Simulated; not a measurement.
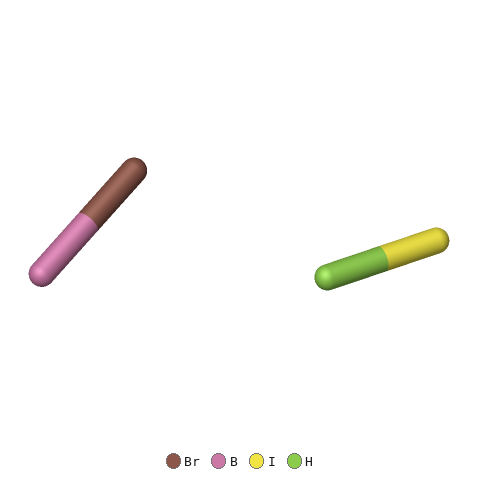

The computed structure is the end point of a PBE-D4/def2-SVP optimisation. No frequency run is at hand to confirm it as a minimum. Method: RKS PBE-D4/def2-SVP, core potentials on I.

### Estimate the dipole moment.

1.12 D.

Run time: the run behind this (4 atoms in its input) took 36 s of wall time on 2 threads of Arm Neoverse V1. The host was shared with other jobs. The program was a development build.
